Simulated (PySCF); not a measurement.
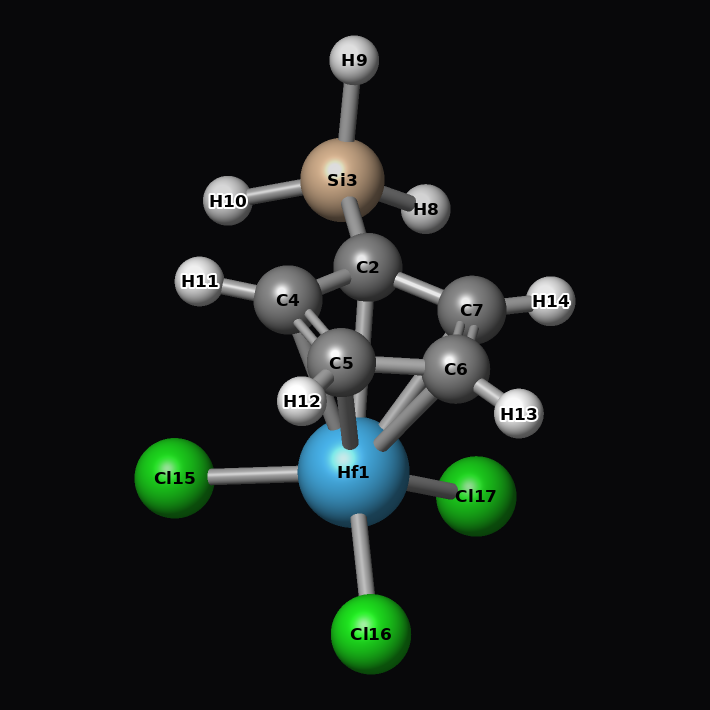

Atoms carry their numbers in the input. The species is neutral and a spin singlet. The computed structure is the end point of a PBE0-D3(BJ)/def2-SVP optimisation. No frequency run is at hand to confirm it as a minimum.

What are the angles Hf1–C2–Si3, Hf1–C4–C2, C2–Hf1–C4, C2–Hf1–C5, C2–Si3–H8, C2–C7–H14, C4–C5–C6, C4–C5–H12, C5–Hf1–Cl15, C5–Hf1–Cl17, C6–C7–H14, Cl15–Hf1–Cl17?

| angle | degrees |
| --- | --- |
| Hf1–C2–Si3 | 120.0 |
| Hf1–C4–C2 | 72.8 |
| C2–Hf1–C4 | 33.4 |
| C2–Hf1–C5 | 55.2 |
| C2–Si3–H8 | 108.9 |
| C2–C7–H14 | 125.5 |
| C4–C5–C6 | 107.9 |
| C4–C5–H12 | 126.2 |
| C5–Hf1–Cl15 | 107.5 |
| C5–Hf1–Cl17 | 138.9 |
| C6–C7–H14 | 125.6 |
| Cl15–Hf1–Cl17 | 105.5 |

Time and hardware: the PBE0-D3(BJ)/def2-SVP geometry optimisation behind this (17 atoms in its input) needed 6.5 min of wall time on one thread of Arm Neoverse V2, with a peak memory of 1.2 GiB. The host was shared with other jobs.
